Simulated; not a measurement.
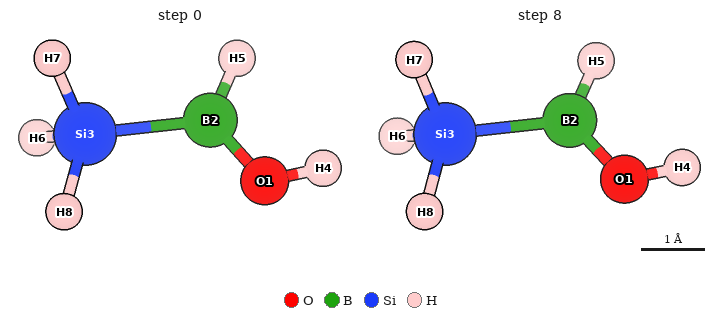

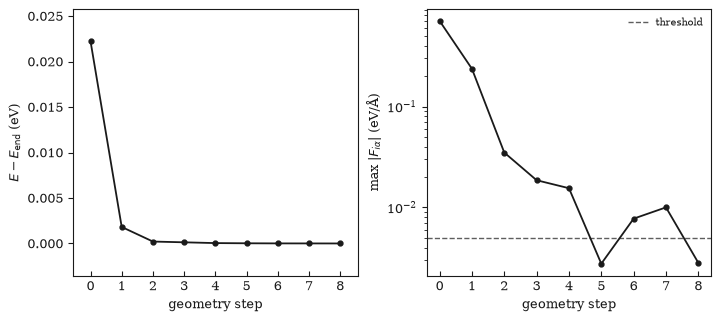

First and last geometry of a relaxation of BSiH₅O, with the history of the run. The picture is a ball-and-stick view, seen at a tilt.

The start comes from PBE-D4/def2-SVP.

Theory: RKS PBE0-D4/def2-TZVP.

Input
```yaml
crystal:
  periodic: [false, false, false]
  atoms:
    - {symbol: O, position_ang: [-1.398785, 0.199157, -1.179450]}
    - {symbol: B, position_ang: [-0.316623, 0.638463, -0.485017]}
    - {symbol: Si, position_ang: [0.676232, -0.658442, 0.727545]}
    - {symbol: H, position_ang: [-1.803912, 0.899639, -1.725677]}
    - {symbol: H, position_ang: [0.045536, 1.805884, -0.592287]}
    - {symbol: H, position_ang: [0.620601, -0.168841, 2.155786]}
    - {symbol: H, position_ang: [2.137789, -0.709816, 0.350142]}
    - {symbol: H, position_ang: [0.131262, -2.063244, 0.693158]}
basis:
  gaussian: {orbitals: def2-TZVP}
hamiltonian: {xc: pbe0, dispersion: d4}
relax: {f_tol: 0.005, max_steps: 150}
```

Launched with:
```bash
dft run in.yaml --threads 2 --pin off --events-out ev --progress --plain --max-ram 4352MiB
```

**Did the run converge, and what did it change?**

It converged. After 8 geometry steps the energy has fallen by 0.022 eV. The largest force component goes from 0.71 to 0.0028 eV/Å. The forces were under the threshold at step 5 (counted from 0), but the run went on from there. H5 moves most after the best rigid fit: 0.049 Å. Largest moves by element: H 0.049 Å, O 0.031 Å, B 0.014 Å, Si 0.003 Å. Among the contacts that change: B2–H5 1.227 → 1.206 Å, Si3–H6 1.511 → 1.492 Å, O1–H4 0.976 → 0.962 Å, O1–B2 1.359 → 1.350 Å. Cost: 19 s on 2 threads of Arm Neoverse V1, with other jobs on the host.
